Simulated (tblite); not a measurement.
# Geometry relaxation, with input and output: C2H5GeN (part 1 of 2)

- system: C2H5GeN, SMILES C#[C][GeH2][NH2]
- method: GFN2-xTB geometry optimisation, gas phase (tblite 0.8.0)

It belongs to a series of runs on one base structure; here: H on Ge replaced by NH2.

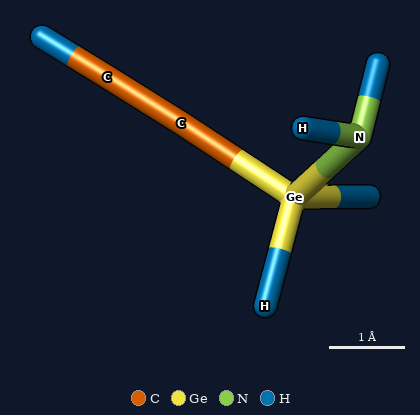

Fig. 1: The structure as given in the input (stick view, seen at a tilt). Sticks mark near contacts.

Input file
```
{"job": {"kind": "relax", "xc": "GFN2-xTB", "basis": "xTB"}, "charge": 0, "multiplicity": 1}
C      2.396300    -0.208900    -0.087000
C      1.222700     0.146700    -0.033900
Ge    -0.578500     0.714100     0.085200
N     -1.767300    -0.709500     0.028300
H      3.408600    -0.514300    -0.121900
H     -0.817300     1.569200     1.347500
H     -0.849700     1.570100    -1.194600
H     -1.549600    -1.216100    -0.870200
H     -1.451400    -1.345200     0.821500
```

The first line tells a small driver script what to run in tblite; the rest is the geometry in Å.

Run on 1 CPU thread, shared host.

Launch command:
```bash
OMP_NUM_THREADS=1 python <driver script> task.json out
```

The program's output
```
step      E/eV     max force
  0    -315.10214    2.756
  1    -315.07810    6.858
  2    -315.25451    1.047
  3    -315.27618    0.602
  4    -315.30466    0.437
  5    -315.31169    0.345
  6    -315.32049    0.215
  7    -315.32329    0.209
  8    -315.32868    0.255
  9    -315.33321    0.253
 10    -315.33674    0.155
 11    -315.33828    0.091
 12    -315.33926    0.104
 13    -315.34022    0.139
 14    -315.34127    0.131
 15    -315.34192    0.075
 16    -315.34216    0.037
 17    -315.34227    0.031
 18    -315.34244    0.042
 19    -315.34268    0.062
 20    -315.34294    0.054
 21    -315.34312    0.034
 22    -315.34325    0.032
 23    -315.34342    0.051
 24    -315.34367    0.078
 25    -315.34397    0.077
 26    -315.34421    0.047
 27    -315.34440    0.051
 28    -315.34462    0.070
 29    -315.34494    0.086
 30    -315.34531    0.087
 31    -315.34555    0.046
 32    -315.34563    0.024
 33    -315.34566    0.021
 34    -315.34571    0.025
 35    -315.34576    0.025
 36    -315.34580    0.014
 37    -315.34582    0.010
```

Trajectory as extended XYZ (Å, eV, eV/Å), 38 frames, from step=0 to step=37
```
9
Properties=species:S:1:pos:R:3:forces:R:3 step=0 energy=-315.10214
C     2.3963   -0.2089   -0.0870   -2.1800   0.6290   0.1420
C     1.2227    0.1467   -0.0339    2.6580  -0.7300   0.0120
Ge   -0.5785    0.7141    0.0852   -0.7450   0.8300  -0.4310
N    -1.7673   -0.7095    0.0283    1.4480  -1.0580   0.2040
H     3.4086   -0.5143   -0.1219   -0.1960   0.0510  -0.0360
H    -0.8173    1.5692    1.3475    0.1160  -0.4070  -0.4250
H    -0.8497    1.5701   -1.1946    0.0930  -0.3500   0.6070
H    -1.5496   -1.2161   -0.8702   -0.4590   0.3840   1.1980
H    -1.4514   -1.3452    0.8215   -0.7360   0.6520  -1.2710
9
Properties=species:S:1:pos:R:3:forces:R:3 step=1 energy=-315.07810
C     2.3652   -0.2000   -0.0850    6.5500  -2.0160  -0.2570
C     1.2607    0.1363   -0.0337   -5.9310   1.9330   0.4040
Ge   -0.5892    0.7259    0.0791    0.0640   0.2490  -0.3390
N    -1.7467   -0.7246    0.0312    0.8620   0.1930   0.0170
H     3.4058   -0.5136   -0.1225   -1.0330   0.2940  -0.0020
H    -0.8157    1.5634    1.3414    0.0730  -0.3280  -0.3310
H    -0.8484    1.5651   -1.1860    0.0300  -0.2390   0.4220
H    -1.5562   -1.2106   -0.8531   -0.2640  -0.0410   0.4930
H    -1.4619   -1.3359    0.8033   -0.3510  -0.0440  -0.4070
9
Properties=species:S:1:pos:R:3:forces:R:3 step=2 energy=-315.25451
C     2.3925   -0.2086   -0.0857   -0.4680   0.1230   0.0570
C     1.2402    0.1438   -0.0311    0.1430   0.1040   0.1040
Ge   -0.5935    0.7327    0.0742    0.0070   0.1120  -0.2090
N    -1.7322   -0.7300    0.0326    0.4910   0.9170  -0.1170
H     3.3981   -0.5115   -0.1227    0.0770  -0.0460  -0.0370
H    -0.8145    1.5588    1.3367    0.0470  -0.2840  -0.2810
H    -0.8476    1.5614   -1.1795   -0.0140  -0.1560   0.2860
H    -1.5607   -1.2085   -0.8425   -0.1590  -0.2920   0.0200
H    -1.4687   -1.3321    0.7928   -0.1230  -0.4780   0.1770
9
Properties=species:S:1:pos:R:3:forces:R:3 step=3 energy=-315.27618
C     2.3902   -0.2083   -0.0851   -0.3720   0.1000   0.0510
C     1.2387    0.1465   -0.0293    0.1750   0.1000   0.0910
Ge   -0.5937    0.7348    0.0709    0.1250   0.1370  -0.1370
N    -1.7240   -0.7176    0.0311    0.4910   0.3410   0.0730
H     3.3982   -0.5118   -0.1232   -0.0170  -0.0200  -0.0300
H    -0.8137    1.5544    1.3323    0.0350  -0.2530  -0.2430
H    -0.8477    1.5589   -1.1749   -0.0320  -0.1000   0.1980
H    -1.5634   -1.2124   -0.8412   -0.1810  -0.1600   0.1150
H    -1.4711   -1.3385    0.7944   -0.2240  -0.1440  -0.1170
9
Properties=species:S:1:pos:R:3:forces:R:3 step=4 energy=-315.30466
C     2.3838   -0.2072   -0.0829   -0.0150   0.0080   0.0280
C     1.2371    0.1550   -0.0234    0.0320   0.1770   0.0610
Ge   -0.5916    0.7446    0.0607    0.4260   0.0060   0.0980
N    -1.6928   -0.6956    0.0325    0.1720  -0.3520   0.0290
H     3.3950   -0.5121   -0.1249   -0.1400   0.0050  -0.0140
H    -0.8113    1.5393    1.3176   -0.0050  -0.1230  -0.0770
H    -0.8486    1.5514   -1.1608   -0.0990   0.0990  -0.1250
H    -1.5741   -1.2209   -0.8316   -0.1730   0.0490   0.1280
H    -1.4839   -1.3483    0.7876   -0.1970   0.1310  -0.1290
9
Properties=species:S:1:pos:R:3:forces:R:3 step=5 energy=-315.31169
C     2.3820   -0.2068   -0.0819    0.0530  -0.0070   0.0220
C     1.2374    0.1594   -0.0212    0.0490   0.1780   0.0510
Ge   -0.5853    0.7468    0.0597    0.3330  -0.0540   0.0720
N    -1.6832   -0.6944    0.0324    0.0890  -0.2430   0.0560
H     3.3923   -0.5122   -0.1255   -0.1200  -0.0040  -0.0110
H    -0.8107    1.5340    1.3131   -0.0140  -0.0740  -0.0070
H    -0.8502    1.5510   -1.1592   -0.0950   0.1110  -0.1500
H    -1.5791   -1.2223   -0.8276   -0.1420   0.0050  -0.0040
H    -1.4895   -1.3495    0.7851   -0.1530   0.0880  -0.0290
9
Properties=species:S:1:pos:R:3:forces:R:3 step=6 energy=-315.32049
C     2.3798   -0.2062   -0.0800    0.0870  -0.0080   0.0140
C     1.2400    0.1705   -0.0166    0.1580   0.1430   0.0300
Ge   -0.5693    0.7482    0.0592    0.0020  -0.0730  -0.0590
N    -1.6671   -0.6946    0.0335    0.0030  -0.0230  -0.0350
H     3.3861   -0.5126   -0.1267    0.0020  -0.0460  -0.0100
H    -0.8103    1.5245    1.3066   -0.0200  -0.0030   0.0970
H    -0.8549    1.5530   -1.1604   -0.0570   0.0610  -0.0880
H    -1.5898   -1.2256   -0.8236   -0.1020  -0.0210  -0.1080
H    -1.5008   -1.3512    0.7828   -0.0740  -0.0300   0.1590
9
Properties=species:S:1:pos:R:3:forces:R:3 step=7 energy=-315.32329
C     2.3805   -0.2061   -0.0791    0.0790  -0.0020   0.0110
C     1.2434    0.1767   -0.0145    0.1590   0.1340   0.0220
Ge   -0.5636    0.7475    0.0580   -0.1100  -0.0400  -0.0860
N    -1.6617   -0.6954    0.0331   -0.0080   0.0000  -0.0180
H     3.3841   -0.5135   -0.1273    0.0830  -0.0710  -0.0110
H    -0.8105    1.5212    1.3060   -0.0170   0.0000   0.0980
H    -0.8575    1.5547   -1.1622   -0.0370   0.0270  -0.0450
H    -1.5952   -1.2269   -0.8239   -0.0880  -0.0290  -0.1140
H    -1.5060   -1.3521    0.7846   -0.0610  -0.0220   0.1440
9
Properties=species:S:1:pos:R:3:forces:R:3 step=8 energy=-315.32868
C     2.3841   -0.2060   -0.0771    0.0610   0.0120   0.0050
C     1.2535    0.1923   -0.0099    0.1090   0.1200   0.0020
Ge   -0.5554    0.7456    0.0539   -0.2390   0.0360  -0.0800
N    -1.6512   -0.6984    0.0323   -0.0260  -0.0040  -0.0140
H     3.3828   -0.5174   -0.1287    0.2090  -0.1080  -0.0090
H    -0.8113    1.5147    1.3071   -0.0090  -0.0170   0.0540
H    -0.8633    1.5586   -1.1669   -0.0030  -0.0350   0.0310
H    -1.6079   -1.2299   -0.8268   -0.0630  -0.0210  -0.0500
H    -1.5177   -1.3536    0.7908   -0.0400   0.0160   0.0620
9
Properties=species:S:1:pos:R:3:forces:R:3 step=9 energy=-315.33321
C     2.3894   -0.2058   -0.0752    0.0430   0.0280  -0.0010
C     1.2649    0.2093   -0.0058    0.0570   0.0970  -0.0200
Ge   -0.5523    0.7444    0.0489   -0.2320   0.0710  -0.0290
N    -1.6428   -0.7025    0.0311   -0.0420  -0.0060  -0.0020
H     3.3856   -0.5230   -0.1302    0.2280  -0.1100  -0.0020
H    -0.8123    1.5086    1.3096   -0.0050  -0.0390  -0.0010
H    -0.8689    1.5618   -1.1711    0.0140  -0.0720   0.0710
H    -1.6209   -1.2326   -0.8303   -0.0400  -0.0210   0.0180
H    -1.5292   -1.3542    0.7977   -0.0230   0.0530  -0.0330
9
Properties=species:S:1:pos:R:3:forces:R:3 step=10 energy=-315.33674
C     2.3955   -0.2052   -0.0736    0.0340   0.0430  -0.0060
C     1.2763    0.2263   -0.0025    0.0240   0.0560  -0.0430
Ge   -0.5535    0.7443    0.0442   -0.1070   0.0540   0.0350
N    -1.6364   -0.7066    0.0298   -0.0610   0.0100  -0.0080
H     3.3918   -0.5300   -0.1314    0.1360  -0.0740   0.0110
H    -0.8134    1.5026    1.3120   -0.0110  -0.0500  -0.0400
H    -0.8737    1.5634   -1.1738    0.0130  -0.0800   0.0730
H    -1.6332   -1.2353   -0.8331   -0.0210  -0.0230   0.0710
H    -1.5399   -1.3535    0.8034   -0.0060   0.0650  -0.0930
9
Properties=species:S:1:pos:R:3:forces:R:3 step=11 energy=-315.33828
C     2.3989   -0.2042   -0.0731    0.0430   0.0440  -0.0080
C     1.2813    0.2337   -0.0022    0.0140   0.0300  -0.0500
Ge   -0.5564    0.7450    0.0429    0.0110   0.0080   0.0550
N    -1.6354   -0.7077    0.0290   -0.0700   0.0410  -0.0120
H     3.3965   -0.5340   -0.1317    0.0350  -0.0350   0.0190
H    -0.8140    1.4996    1.3125   -0.0200  -0.0420  -0.0330
H    -0.8752    1.5626   -1.1736    0.0010  -0.0620   0.0470
H    -1.6383   -1.2368   -0.8330   -0.0150  -0.0310   0.0610
H    -1.5439   -1.3522    0.8041    0.0000   0.0460  -0.0790
9
Properties=species:S:1:pos:R:3:forces:R:3 step=12 energy=-315.33926
C     2.4014   -0.2028   -0.0731    0.0450   0.0410  -0.0090
C     1.2840    0.2375   -0.0032    0.0200   0.0110  -0.0490
Ge   -0.5582    0.7456    0.0433    0.0880  -0.0340   0.0440
N    -1.6365   -0.7068    0.0283   -0.0710   0.0530  -0.0180
H     3.3997   -0.5366   -0.1314   -0.0340  -0.0050   0.0220
H    -0.8147    1.4974    1.3120   -0.0280  -0.0250  -0.0060
H    -0.8758    1.5606   -1.1722   -0.0090  -0.0400   0.0200
H    -1.6407   -1.2382   -0.8317   -0.0120  -0.0280   0.0360
H    -1.5456   -1.3507    0.8028    0.0010   0.0270  -0.0400
9
Properties=species:S:1:pos:R:3:forces:R:3 step=13 energy=-315.34022
C     2.4043   -0.2005   -0.0733    0.0370   0.0360  -0.0080
C     1.2868    0.2411   -0.0053    0.0270  -0.0070  -0.0420
Ge   -0.5582    0.7455    0.0446    0.1230  -0.0630   0.0130
N    -1.6394   -0.7049    0.0273   -0.0590   0.0550  -0.0150
H     3.4023   -0.5392   -0.1306   -0.0710   0.0160   0.0220
H    -0.8160    1.4949    1.3115   -0.0310  -0.0090   0.0240
H    -0.8764    1.5579   -1.1704   -0.0140  -0.0200   0.0010
H    -1.6430   -1.2401   -0.8298   -0.0100  -0.0200   0.0040
H    -1.5469   -1.3488    0.8008   -0.0020   0.0100   0.0020
9
Properties=species:S:1:pos:R:3:forces:R:3 step=14 energy=-315.34127
C     2.4085   -0.1970   -0.0737    0.0210   0.0260  -0.0070
C     1.2912    0.2458   -0.0084    0.0260  -0.0250  -0.0290
Ge   -0.5558    0.7442    0.0462    0.1090  -0.0670  -0.0260
N    -1.6438   -0.7020    0.0260   -0.0310   0.0370  -0.0100
H     3.4044   -0.5423   -0.1293   -0.0710   0.0300   0.0190
H    -0.8182    1.4916    1.3116   -0.0260   0.0000   0.0430
H    -0.8776    1.5543   -1.1684   -0.0110  -0.0050  -0.0080
H    -1.6464   -1.2427   -0.8277   -0.0080   0.0020  -0.0200
H    -1.5489   -1.3460    0.7985   -0.0090   0.0020   0.0380
9
Properties=species:S:1:pos:R:3:forces:R:3 step=15 energy=-315.34192
C     2.4120   -0.1939   -0.0739    0.0090   0.0160  -0.0060
C     1.2951    0.2494   -0.0110    0.0090  -0.0300  -0.0190
Ge   -0.5520    0.7421    0.0468    0.0490  -0.0410  -0.0390
N    -1.6473   -0.6998    0.0249    0.0000   0.0130   0.0010
H     3.4051   -0.5443   -0.1281   -0.0300   0.0270   0.0150
H    -0.8202    1.4890    1.3124   -0.0130  -0.0080   0.0330
H    -0.8788    1.5519   -1.1673   -0.0020  -0.0020  -0.0030
H    -1.6495   -1.2445   -0.8266   -0.0060   0.0180  -0.0250
H    -1.5509   -1.3438    0.7976   -0.0160   0.0060   0.0430
9
Properties=species:S:1:pos:R:3:forces:R:3 step=16 energy=-315.34216
C     2.4135   -0.1926   -0.0741    0.0060   0.0100  -0.0050
C     1.2968    0.2506   -0.0122   -0.0070  -0.0270  -0.0160
Ge   -0.5495    0.7406    0.0464    0.0020  -0.0120  -0.0230
N    -1.6482   -0.6992    0.0245    0.0130  -0.0030   0.0050
H     3.4049   -0.5446   -0.1274    0.0080   0.0180   0.0120
H    -0.8211    1.4877    1.3132   -0.0020  -0.0210   0.0100
H    -0.8794    1.5511   -1.1672    0.0040  -0.0050   0.0020
H    -1.6510   -1.2448   -0.8267   -0.0050   0.0250  -0.0130
H    -1.5523   -1.3428    0.7982   -0.0190   0.0150   0.0280
9
Properties=species:S:1:pos:R:3:forces:R:3 step=17 energy=-315.34227
C     2.4140   -0.1920   -0.0742    0.0090   0.0060  -0.0050
C     1.2973    0.2505   -0.0128   -0.0160  -0.0220  -0.0150
Ge   -0.5485    0.7398    0.0457   -0.0180   0.0040  -0.0050
N    -1.6481   -0.6992    0.0245    0.0140  -0.0070   0.0070
H     3.4049   -0.5443   -0.1270    0.0260   0.0130   0.0110
H    -0.8215    1.4868    1.3138    0.0040  -0.0280  -0.0050
H    -0.8796    1.5509   -1.1672    0.0060  -0.0060   0.0020
H    -1.6517   -1.2444   -0.8271   -0.0060   0.0220  -0.0040
H    -1.5532   -1.3422    0.7991   -0.0200   0.0180   0.0150
9
Properties=species:S:1:pos:R:3:forces:R:3 step=18 energy=-315.34244
C     2.4150   -0.1910   -0.0745    0.0120   0.0010  -0.0040
C     1.2977    0.2498   -0.0140   -0.0210  -0.0160  -0.0130
Ge   -0.5475    0.7388    0.0447   -0.0330   0.0190   0.0180
N    -1.6478   -0.6991    0.0247    0.0110  -0.0090   0.0060
H     3.4054   -0.5435   -0.1261    0.0400   0.0100   0.0090
H    -0.8218    1.4851    1.3144    0.0120  -0.0340  -0.0200
H    -0.8797    1.5504   -1.1672    0.0060  -0.0030  -0.0020
H    -1.6528   -1.2434   -0.8276   -0.0060   0.0150   0.0080
H    -1.5549   -1.3411    0.8006   -0.0200   0.0180  -0.0020
9
Properties=species:S:1:pos:R:3:forces:R:3 step=19 energy=-315.34268
C     2.4167   -0.1892   -0.0751    0.0120  -0.0060  -0.0020
C     1.2981    0.2482   -0.0165   -0.0200  -0.0100  -0.0100
Ge   -0.5465    0.7375    0.0436   -0.0370   0.0300   0.0390
N    -1.6474   -0.6987    0.0248    0.0030  -0.0070   0.0050
H     3.4070   -0.5422   -0.1245    0.0450   0.0110   0.0060
H    -0.8223    1.4815    1.3149    0.0190  -0.0340  -0.0280
H    -0.8797    1.5493   -1.1670    0.0050   0.0030  -0.0110
H    -1.6544   -1.2417   -0.8282   -0.0080   0.0000   0.0200
H    -1.5578   -1.3389    0.8027   -0.0200   0.0120  -0.0180
9
Properties=species:S:1:pos:R:3:forces:R:3 step=20 energy=-315.34294
C     2.4191   -0.1869   -0.0759    0.0080  -0.0130   0.0010
C     1.2985    0.2460   -0.0198   -0.0080  -0.0070  -0.0050
Ge   -0.5460    0.7364    0.0429   -0.0230   0.0280   0.0400
N    -1.6472   -0.6979    0.0251   -0.0100  -0.0010   0.0010
H     3.4096   -0.5403   -0.1223    0.0360   0.0180   0.0030
H    -0.8226    1.4767    1.3152    0.0240  -0.0220  -0.0200
H    -0.8796    1.5478   -1.1667    0.0020   0.0120  -0.0190
H    -1.6566   -1.2398   -0.8284   -0.0090  -0.0150   0.0260
H    -1.5616   -1.3360    0.8048   -0.0190   0.0000  -0.0270
```

Cost: the GFN2-xTB geometry optimisation behind this (9 atoms in its input) took 0.21 s on one thread of Arm Neoverse N1, with a peak memory of 0.18 GiB. The machine was shared, so the time is rough.
